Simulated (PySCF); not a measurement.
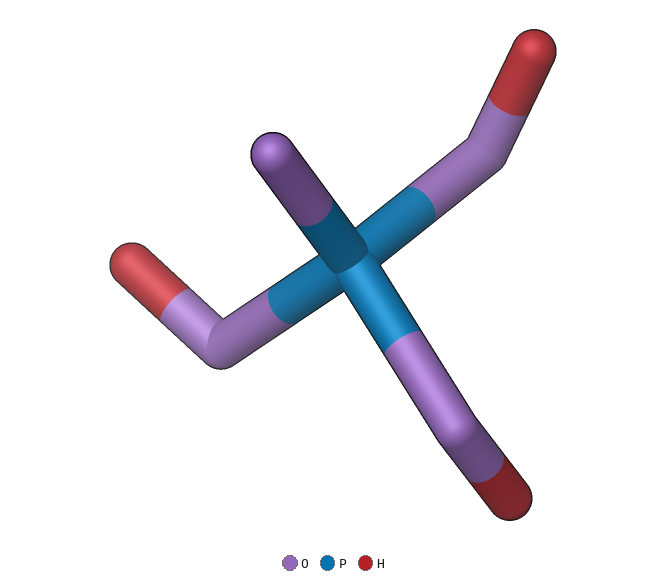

The computed structure is the end point of a PBE0-D3(BJ)/def2-TZVP optimisation. No frequency run is at hand to confirm it as a minimum.

Draw it as a skeletal formula.

SMILES: O=P(O)(O)O

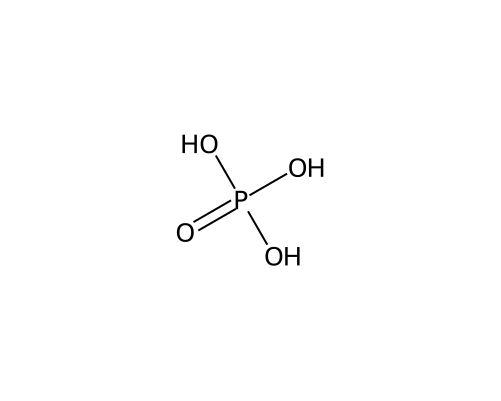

Run time: the PBE0-D3(BJ)/def2-TZVP geometry optimisation behind this took 2.5 min of wall time on one thread of Intel Xeon at 2.3 GHz. Shared host.
